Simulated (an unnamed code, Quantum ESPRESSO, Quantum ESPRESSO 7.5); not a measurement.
# Bi chain with one atom pushed 0.5 Å aside at constant bond length: ballistic transmission

Aim: the zero-bias transmission with pwcond for this junction: Bi chain with one atom pushed 0.5 Å aside at constant bond length.

Main program and level: Quantum ESPRESSO 7.5; plane-wave DFT, LDA, PseudoDojo norm-conserving pseudopotentials (cross-check by the unnamed code with PAW datasets).

### 1. The starting structure

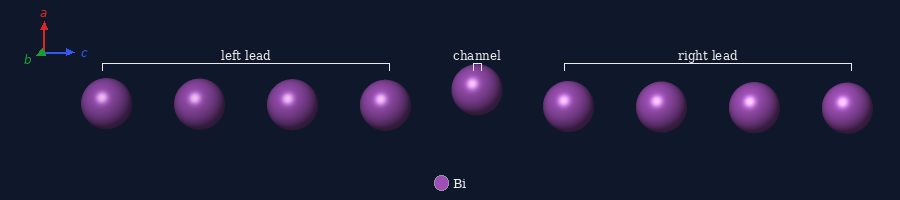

Start, viewed from the side, with the c axis across the page; bismuth purple.

The cell holds 9 atoms: 9 Bi. Cell: a = 7.500 Å, b = 7.500 Å, c = 26.013 Å, α = 90.0°, β = 90.0°, γ = 90.0°. Regions: left lead, 4 atoms (4 Bi); channel, 1 atom (1 Bi); right lead, 4 atoms (4 Bi). Vacuum lies along a and b. The structure is stacked along c, and the current runs across the ab planes.

As a file:

```cif
data_structure
_symmetry_space_group_name_H-M 'P 1'
_symmetry_Int_Tables_number 1
_cell_length_a 7.5000
_cell_length_b 7.5000
_cell_length_c 26.0131
_cell_angle_alpha 90.000
_cell_angle_beta 90.000
_cell_angle_gamma 90.000
_cell_volume 1463.24
loop_
_atom_site_label
_atom_site_type_symbol
_atom_site_fract_x
_atom_site_fract_y
_atom_site_fract_z
_atom_site_occupancy
Bi1 Bi 0.50000 0.50000 0.00000 1
Bi2 Bi 0.50000 0.50000 0.11148 1
Bi3 Bi 0.50000 0.50000 0.22296 1
Bi4 Bi 0.50000 0.50000 0.33445 1
Bi5 Bi 0.56667 0.50000 0.44426 1
Bi6 Bi 0.50000 0.50000 0.55407 1
Bi7 Bi 0.50000 0.50000 0.66555 1
Bi8 Bi 0.50000 0.50000 0.77704 1
Bi9 Bi 0.50000 0.50000 0.88852 1
```

### 2. Ground state

One periodic cell holds a stretch of lead, the junction and more lead; the atoms stay as built.

scf.in reads:

```
&control
  prefix = 'scf'
  outdir = './out'
  pseudo_dir = './pseudo'
  calculation = 'scf'
  tprnfor = .true.
/
&system
  ibrav = 0
  nat = 9
  ntyp = 1
  ecutwfc = 58
  ecutrho = 232
  occupations = 'smearing'
  smearing = 'mv'
  degauss = 0.01
/
&electrons
  conv_thr = 1e-07
  mixing_beta = 0.25
  electron_maxstep = 120
  mixing_mode = 'local-TF'
/
ATOMIC_SPECIES
  Bi  208.9804  Bi.dojo-sr-lda-0.4.1-standard.upf
CELL_PARAMETERS angstrom
  7.50000000000000 0.00000000000000 0.00000000000000
  0.00000000000000 7.50000000000000 0.00000000000000
  0.00000000000000 0.00000000000000 26.01314274283428
ATOMIC_POSITIONS crystal
  Bi  0.500000000000 0.500000000000 0.000000000000
  Bi  0.500000000000 0.500000000000 0.111482108435
  Bi  0.500000000000 0.500000000000 0.222964216871
  Bi  0.500000000000 0.500000000000 0.334446325306
  Bi  0.566666667000 0.500000000000 0.444258945782
  Bi  0.500000000000 0.500000000000 0.554071566259
  Bi  0.500000000000 0.500000000000 0.665553674694
  Bi  0.500000000000 0.500000000000 0.777035783129
  Bi  0.500000000000 0.500000000000 0.888517891565
K_POINTS automatic
  1 1 3 0 0 0
```

On the command line:

```
> OMP_NUM_THREADS=1 mpirun -n 4 pw.x -nk 1 -in scf.in > scf.out
```

The log of the run:

```text
Program PWSCF v.7.5 starts
[citation notice left out]

     Parallel version (MPI & OpenMP), running on       4 processor cores
     Number of MPI processes:                 4
     Threads/MPI process:                     1

     MPI processes distributed on     1 nodes
[...]
Current dimensions of program PWSCF are:
     Max number of different atomic species (ntypx) = 10
     Max number of k-points (npk) =  40000
     Max angular momentum in pseudopotentials (lmaxx) =  4
     Message from routine setup:
     using ibrav=0 with symmetry is DISCOURAGED, use correct ibrav instead

     R & G space division:  proc/nbgrp/npool/nimage =       4
     Subspace diagonalization in iterative solution of the eigenvalue problem:
     a serial algorithm will be used

     Parallelization info
     --------------------
     sticks:   dense  smooth     PW     G-vecs:    dense   smooth      PW
     Min         926     926    237               147344   147344   18763
     Max         927     927    238               147365   147365   18766
     Sum        3705    3705    949               589399   589399   75059

     Using Slab Decomposition

     bravais-lattice index     =            0
     lattice parameter (alat)  =      14.1729  a.u.
     unit-cell volume          =    9874.4281 (a.u.)^3
     number of atoms/cell      =            9
     number of atomic types    =            1
     number of electrons       =       135.00
     number of Kohn-Sham states=           82
     kinetic-energy cutoff     =      58.0000  Ry
     charge density cutoff     =     232.0000  Ry
     scf convergence threshold =      1.0E-07
     mixing beta               =       0.2500
     number of iterations used =            8  local-TF  mixing
     Exchange-correlation= SLA  PW   NOGX NOGC
                           (   1   4   0   0   0   0   0)

     celldm(1)=  14.172946  celldm(2)=   0.000000  celldm(3)=   0.000000
     celldm(4)=   0.000000  celldm(5)=   0.000000  celldm(6)=   0.000000

     crystal axes: (cart. coord. in units of alat)
               a(1) = (   1.000000   0.000000   0.000000 )
               a(2) = (   0.000000   1.000000   0.000000 )
               a(3) = (   0.000000   0.000000   3.468419 )

     reciprocal axes: (cart. coord. in units 2 pi/alat)
               b(1) = (  1.000000  0.000000  0.000000 )
               b(2) = (  0.000000  1.000000  0.000000 )
               b(3) = (  0.000000  0.000000  0.288316 )

     PseudoPot. # 1 for Bi read from file:
     ./pseudo/Bi.dojo-sr-lda-0.4.1-standard.upf
     Pseudo is Norm-conserving + core correction, Zval = 15.0
     Generated using ONCVPSP code by D. R. Hamann
     Using radial grid of 1454 points,  6 beta functions with:
                l(1) =   0
                l(2) =   0
                l(3) =   1
                l(4) =   1
                l(5) =   2
                l(6) =   2

     atomic species   valence    mass     pseudopotential
     Bi               15.00   208.98040     Bi( 1.00)

      2 Sym. Ops. (no inversion) found

   Cartesian axes

     site n.     atom                  positions (alat units)
         1        Bi     tau(   1) = (   0.5000000   0.5000000   0.0000000  )
         2        Bi     tau(   2) = (   0.5000000   0.5000000   0.3866667  )
         3        Bi     tau(   3) = (   0.5000000   0.5000000   0.7733333  )
         4        Bi     tau(   4) = (   0.5000000   0.5000000   1.1600000  )
         5        Bi     tau(   5) = (   0.5666667   0.5000000   1.5408762  )
         6        Bi     tau(   6) = (   0.5000000   0.5000000   1.9217524  )
         7        Bi     tau(   7) = (   0.5000000   0.5000000   2.3084190  )
         8        Bi     tau(   8) = (   0.5000000   0.5000000   2.6950857  )
         9        Bi     tau(   9) = (   0.5000000   0.5000000   3.0817524  )

     number of k points=     2  Marzari-Vanderbilt smearing, width (Ry)=  0.0100
                       cart. coord. in units 2pi/alat
        k(    1) = (   0.0000000   0.0000000   0.0000000), wk =   0.6666667
        k(    2) = (   0.0000000   0.0000000   0.0961053), wk =   1.3333333

     Dense  grid:   589399 G-vectors     FFT dimensions: (  72,  72, 240)

     Estimated max dynamical RAM per process >     292.07 MB

     Estimated total dynamical RAM >       1.14 GB

     Initial potential from superposition of free atoms

     starting charge     134.9939, renormalised to     135.0000

     negative rho (up, down):  1.943E-07 0.000E+00
     Starting wfcs are   81 randomized atomic wfcs +    1 random wfcs

     total cpu time spent up to now is        2.0 secs

     per-process dynamical memory:   177.3 Mb

     Self-consistent Calculation

     iteration #  1     ecut=    58.00 Ry     beta= 0.25
     Davidson diagonalization with overlap
     ethr =  1.00E-02,  avg # of iterations =  8.5

     Threshold (ethr) on eigenvalues was too large:
     Diagonalizing with lowered threshold

     Davidson diagonalization with overlap
     ethr =  2.58E-05,  avg # of iterations =  7.5

     total cpu time spent up to now is       15.7 secs

     total energy              =   -1473.58791070 Ry
     estimated scf accuracy    <       0.04853234 Ry

     iteration #  2     ecut=    58.00 Ry     beta= 0.25
[...]
total energy              =   -1473.57122543 Ry
     estimated scf accuracy    <       0.03342659 Ry

     iteration #  3     ecut=    58.00 Ry     beta= 0.25
[...]
total energy              =   -1473.57642113 Ry
     estimated scf accuracy    <       0.00140214 Ry

     iteration #  4     ecut=    58.00 Ry     beta= 0.25
[...]
negative rho (up, down):  2.003E-05 0.000E+00

[...]
total energy              =   -1473.57655653 Ry
     estimated scf accuracy    <       0.00080584 Ry

     iteration #  5     ecut=    58.00 Ry     beta= 0.25
[...]
negative rho (up, down):  1.244E-05 0.000E+00

[...]
total energy              =   -1473.57663598 Ry
     estimated scf accuracy    <       0.00011292 Ry

     iteration #  6     ecut=    58.00 Ry     beta= 0.25
[...]
total energy              =   -1473.57667530 Ry
     estimated scf accuracy    <       0.00005120 Ry

     iteration #  7     ecut=    58.00 Ry     beta= 0.25
[...]
negative rho (up, down):  1.104E-07 0.000E+00

[...]
total energy              =   -1473.57668185 Ry
     estimated scf accuracy    <       0.00000316 Ry

     iteration #  8     ecut=    58.00 Ry     beta= 0.25
[...]
total energy              =   -1473.57668282 Ry
     estimated scf accuracy    <       0.00000097 Ry

     iteration #  9     ecut=    58.00 Ry     beta= 0.25
[...]
negative rho (up, down):  2.474E-08 0.000E+00

[...]
total energy              =   -1473.57668290 Ry
     estimated scf accuracy    <       0.00000016 Ry

     iteration # 10     ecut=    58.00 Ry     beta= 0.25
[...]
End of self-consistent calculation

          k = 0.0000 0.0000 0.0000 ( 73659 PWs)   bands (ev):

   -24.6500 -24.5694 -24.5538 -24.3548 -24.3459 -24.2990 -24.2919 -24.2901
   -24.2853 -24.2348 -24.2334 -24.2306 -24.2221 -24.1624 -24.1575 -24.1472
   -24.1462 -24.1462 -24.1453 -24.1432 -24.1416 -24.1413 -24.1409 -24.1331
   -24.1326 -24.1300 -24.1294 -24.1238 -24.1231 -24.1230 -24.1223 -24.1174
   -24.1169 -24.1167 -24.1149 -24.0969 -24.0753 -24.0549 -24.0541 -24.0428
   -24.0338 -24.0221 -24.0131 -23.8865 -23.8746 -13.4167 -13.2003 -13.1963
   -12.5385 -12.5347 -11.4542 -11.4528 -10.2582 -10.2525  -4.9791  -4.9383
    -3.1744  -3.1431  -2.9843  -2.9542  -2.8953  -2.8937  -2.6190  -2.5615
    -2.1839  -2.1822  -2.1383  -2.1066  -1.1835  -1.1578  -1.1330  -1.1326
    -0.2581  -0.1527  -0.1237  -0.1194   0.7490   0.8175   1.4300   1.6319
     1.6403   2.3171

          k = 0.0000 0.0000 0.0961 ( 73691 PWs)   bands (ev):

   -24.6409 -24.6081 -24.4997 -24.4261 -24.3039 -24.2982 -24.2923 -24.2771
   -24.2628 -24.2570 -24.2556 -24.2038 -24.2036 -24.1879 -24.1733 -24.1460
   -24.1456 -24.1452 -24.1440 -24.1405 -24.1402 -24.1397 -24.1351 -24.1340
   -24.1323 -24.1323 -24.1271 -24.1259 -24.1251 -24.1226 -24.1197 -24.1191
   -24.1179 -24.1173 -24.1085 -24.1025 -24.0773 -24.0759 -24.0576 -24.0376
   -24.0369 -24.0258 -23.9700 -23.9176 -23.8606 -13.3926 -13.3198 -13.0275
   -12.8069 -12.2180 -11.8545 -11.0302 -10.6132 -10.0379  -5.3035  -4.3529
    -3.5913  -3.1153  -3.1144  -3.0319  -2.9999  -2.7294  -2.7050  -2.4673
    -2.4664  -1.9778  -1.8604  -1.5676  -1.5065  -1.4548  -0.7670  -0.7568
    -0.6023  -0.4058  -0.2330  -0.0092   0.0424   1.4514   1.5199   1.7861
     1.7906   2.2015

     the Fermi energy is    -1.6403 ev

!    total energy              =   -1473.57668292 Ry
     estimated scf accuracy    <       0.00000003 Ry
     smearing contrib. (-TS)   =       0.00044345 Ry
     internal energy E=F+TS    =   -1473.57712637 Ry

     The total energy is F=E-TS. E is the sum of the following terms:
     one-electron contribution =   -1515.75005359 Ry
     hartree contribution      =     778.86691224 Ry
     xc contribution           =    -383.91881397 Ry
     ewald contribution        =    -352.77517105 Ry

     convergence has been achieved in  10 iterations

     Forces acting on atoms (cartesian axes, Ry/au):

     atom    1 type  1   force =     0.00107418    0.00000000    0.00081898
     atom    2 type  1   force =    -0.00284556    0.00000000   -0.00062622
     atom    3 type  1   force =     0.00410961    0.00000000    0.00026090
     atom    4 type  1   force =    -0.00119829    0.00000000   -0.00005993
     atom    5 type  1   force =    -0.00228125    0.00000000    0.00000104
     atom    6 type  1   force =    -0.00119867    0.00000000    0.00006084
     atom    7 type  1   force =     0.00411137    0.00000000   -0.00026200
     atom    8 type  1   force =    -0.00284501    0.00000000    0.00062609
     atom    9 type  1   force =     0.00107364    0.00000000   -0.00081970

     Total force =     0.007914     Total SCF correction =     0.000282

[...]
=------------------------------------------------------------------------------=
   JOB DONE.
=------------------------------------------------------------------------------=
```

Run time: 70 s. Hardware: 4 MPI ranks of Arm Neoverse V2, shared host; peak memory 1.5 GiB; 4.7 min of CPU time.

This step gave:

```
free energy  : -20049.0321 eV
Fermi energy : -1.640 eV
```

The program's own clock; routines nest. Time by routine:

```
     routine  wall time (s)  calls
       PWSCF           69.8      1
   electrons          66.78      1
     c_bands          52.23     11
     cegterg          51.05     22
       h_psi          36.14     96
        fftw          29.11  10492
    vloc_psi          26.46     96
     mix_rho           8.08     11
    sum_band            6.2     11
      calbec           5.31    104
h_psi:calbec           4.63     96
  add_vuspsi           4.62     96
        ffts           4.42   1000
    init_run           1.96      1
```

The run needed 10 iterations to bring the estimated error under 1e-07 Ry; the largest force on any atom, held or free, is 0.11 eV/Å.

[end of part 1 of 4]

[Logs are printed without paths, hosts, clocks, repeated set-up lines and the standing remarks that a program may print on its own settings, such as how far it seeks lower states.]

[Hosts, paths, dates, database ids (printed as entryN), source tags and the programs' standing remarks are cut or masked in the printed files.]

[Maps of the electrostatic potential energy from the unnamed code leave out the sawtooth potential of an applied field or a dipole correction, so their vacuum need not be flat; planar profiles and work functions include it.]
